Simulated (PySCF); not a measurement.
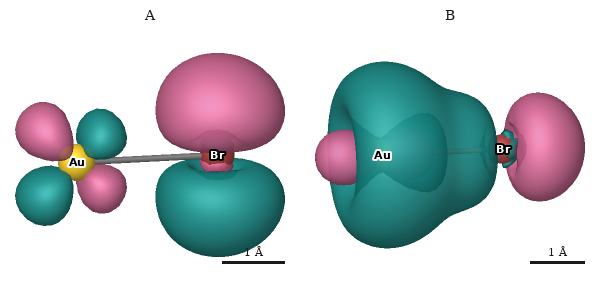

Figure 1: AuBr. Two frontier orbitals, each drawn at the value that holds 80 % of its norm (teal and pink are the two phases), in no order; of a degenerate pair one member is drawn.

Core potentials replace the inner electrons of Au.

All numbers below come from PySCF, PBE0/def2-TZVPP, non-relativistic Hamiltonian with scalar-relativistic core potentials where named, at a bond length of 2.357 Å.

**Label each orbital by symmetry, say whether it is occupied, and order them by energy.**

Orbital B: σ, occupied, −8.36 eV; mainly on Au (70 %).
Orbital A: π, occupied, −7.68 eV; mainly on Br (80 %).
